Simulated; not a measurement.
**Run report: AgCl (charge −1), single-point calculation**

The run: single-point calculation of AgCl, charge −1, multiplicity 2. Method and program: B3LYP/def2-TZVP, UKS, core potentials def2-TZVP.

The geometry is that of the parent species in another charge or spin state. The geometry comes from this level: PBE0-D4/def2-TZVP.

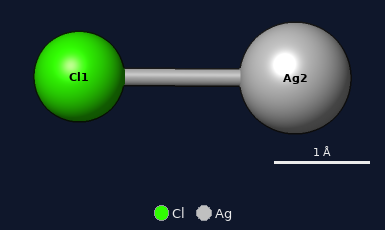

*The input geometry (ball-and-stick view, seen on its broad side; atoms are numbered from 1 in the order of the input). Sticks mark near contacts.*

Bond lengths as drawn: Ag–Cl 2.29 Å.

Summary

| quantity | value |
| --- | --- |
| outcome | converged |
| total energy | −607.356065 hartree |
| basis functions | 77 |
| ⟨S²⟩ | 0.752 |
| SCF solution under orbital rotations | stable |
| hardware | 1 thread of Arm Neoverse V2, 24 GiB of memory available, shared host |
| wall time | 1.9 s |
| peak memory | 0.13 GiB |

The input
```yaml
crystal:
  periodic: [false, false, false]
  atoms:
    - {symbol: Cl, position_ang: [0.987600, -0.377500, 0.491000]}
    - {symbol: Ag, position_ang: [-0.958100, 0.317400, -0.487000]}
basis:
  gaussian: {orbitals: def2-TZVP, fitting: {mean_field: def2-universal-jkfit}}
hamiltonian: {xc: {name: B3LYP}}
magnetization: {spin_polarized: true, initial_magnetization: 1}
total_charge: -1
accuracy: medium
```

Command:
```bash
dft run molecule.yaml --threads 1 --pin off --max-ram 3480MiB --events-out events.jsonl --progress --plain --runs-dir runs
```

Output
```
Functional definition: B3LYP
  name "B3LYP"
  parameter a0 = 0.2
  parameter ax = 0.72
  parameter ac = 0.81
  exchange = (1 - a0 - ax)*slater_x + ax*b88_x + a0*exact_x
  correlation = (1 - ac)*vwn_rpa_c + ac*lyp_c
383 factors; integrals over basis functions are off by at most 1.4e0 eV
mean field evaluation 1: about -16524.8180 eV, gradient 2.6e1 eV
mean field evaluation 2: about -16522.1890 eV, gradient 4.2e1 eV
mean field evaluation 4: about -16526.9934 eV, gradient 1.2e0 eV
mean field evaluation 8: about -16527.0003 eV, gradient 3.6e-2 eV
mean field evaluation 16: about -16527.0003 eV, gradient 1.3e-5 eV
mean field -16527.00029775 eV, -607.3560585390 hartree, gradient 1.3e-5 eV, S^2 0.751505; 0 other end points of the search recorded, 0 dependent functions left out
reference -16527.00047090 eV, -607.3560649024 hartree; 19, 18 occupied and 58, 59 virtual orbitals, 383 factors
Total energy: -16527.00047090 eV, -607.3560649024 hartree
```
